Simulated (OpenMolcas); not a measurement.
**Excited-state calculation of C$_{2}$H$_{2}$CuF$_{2}$S$_{2}$ (charge −2)**

C$_{2}$H$_{2}$CuF$_{2}$S$_{2}$, charge −2, multiplicity 2, computed with CASPT2/ANO-RCC-VDZ, DKH2 (OpenMolcas 26.06).

The run did not end well. The geometry comes from this level: GFN2-xTB.

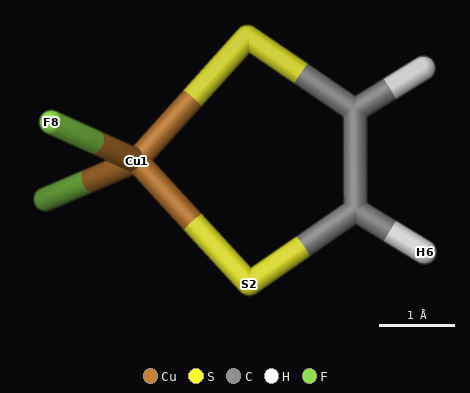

**Figure 1.** The structure (stick view, seen on its broad side; atoms are numbered from 1 in the order of the input). Sticks mark near contacts.

### Input
```
* C2H2CuF2S2 CASPT2

&gateway
  xbas
  Cu.ANO-RCC-VDZ
  S.ANO-RCC-VDZ
  C.ANO-RCC-VDZ
  H.ANO-RCC-VDZ
  F.ANO-RCC-VDZ
  End of Basis
  zmat
  Cu1
  S2 1 2.236306
  C3 2 1.740809 1 97.09692
  C4 3 1.340493 2 124.81088 1 3.04443
  S5 4 1.740522 3 124.76838 2 -3.78792
  H6 3 1.076452 4 121.5965 5 177.71879
  H7 4 1.076876 3 121.72467 6 -0.76006
  F8 1 1.884015 2 122.82609 3 -116.2945
  F9 1 1.880754 8 102.65356 5 -130.32185
  End of ZMAT
  ricd

&seward
  relativistic
  R02E00

&rasscf
  fileorb
  $CurrDir/step2.RasOrb
  spin
  2
  nactel
  9 0 0
  inactive
  43
  ras2
  5
  ciroot
  5 5 1
  orblisting
  Nothing
  orbappear
  Compact

&caspt2
  multistate
  all
```

Run as:
```bash
export MOLCAS_MEM=2
pymolcas step10.input > step10.log
```

### What the program printed
```
--- Start Module: gateway ---

                                              &GATEWAY

                       available to each process: 2.0 MB of memory, 1 thread

---------------------------------------------------------------------------------------------
  Nr.	 Label		Type		Offset		Length	   Atime	  Address
---------------------------------------------------------------------------------------------
  1	FILETABL    	CHAR	-59928916079368	       26929           5	[0xaaaaac9c2060]
  2	DBSC        	CHAR	    -238785368	     1456001          58	[0xe12be821c010]
---------------------------------------------------------------------------------------------
Maximal available memory for Molcas = 517070
 ?mma_allo_?D: error: out-of-memory
 label: Shells
  available (kB):          517
  required  (kB):          792

--- Stop Module: gateway /rc=-6 ---

.########################.
.# Non-zero return code #.
.########################.

    Timing: Wall=0.04 User=0.03 System=0.01
```

### Outcome

```tsv
quantity	value
outcome	ended with an error
hardware	1 thread of Arm Neoverse V1, 24 GiB of memory available, shared host
peak memory	0.087 GiB
```

Some settings of this run were drawn to be unusual or wrong (mem set to 2 (from default)). The run ended with an error.

Run time: the OpenMolcas run behind this (9 atoms in its input) lasted 0.26 s of wall time on one thread of Arm Neoverse V1. The machine was shared with other jobs.
